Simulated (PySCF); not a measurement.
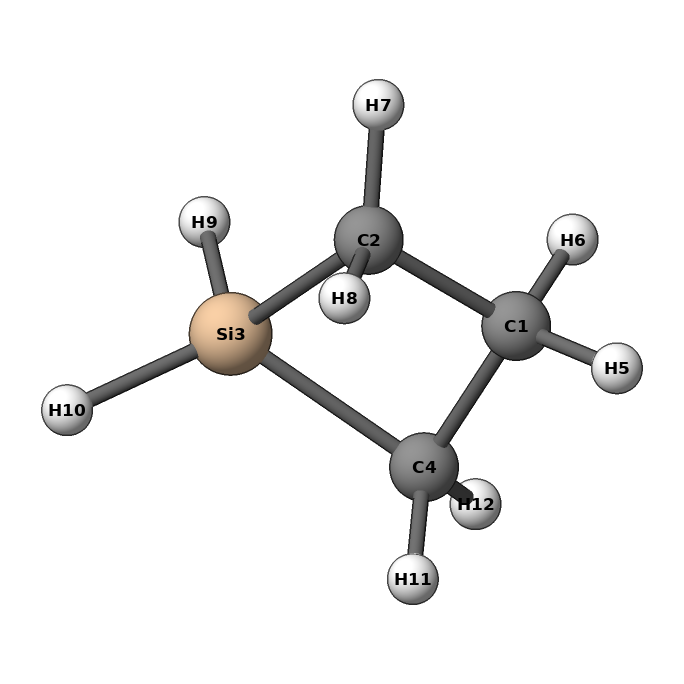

The questions are on IAO charges. The computed structure is the end point of a PBE0-D3(BJ)/def2-SVP optimisation. No frequency run is at hand to confirm it as a minimum. Method: PBE0/pcSseg-1 in acetone (IEF-PCM) (PySCF 2.14.0).

> Which atom carries the highest charge (most positive or least negative)?

Si3 (0.74 e).

> And the lowest?

C2, C4 (−0.55 e).

List the IAO charges.

```
atom  value (e)
  C1      −0.25
  C2      −0.55
 Si3       0.74
  C4      −0.55
  H5       0.13
  H6       0.14
  H7       0.14
  H8       0.15
  H9      −0.13
 H10      −0.13
 H11       0.15
 H12       0.14
```

Cost: the PBE0/pcSseg-1 NMR shielding run behind this (12 atoms in its input) took 6.2 s of wall time on one thread of AMD EPYC 9R14, with a peak memory of 0.6 GiB. The host was shared, so the time is rough.
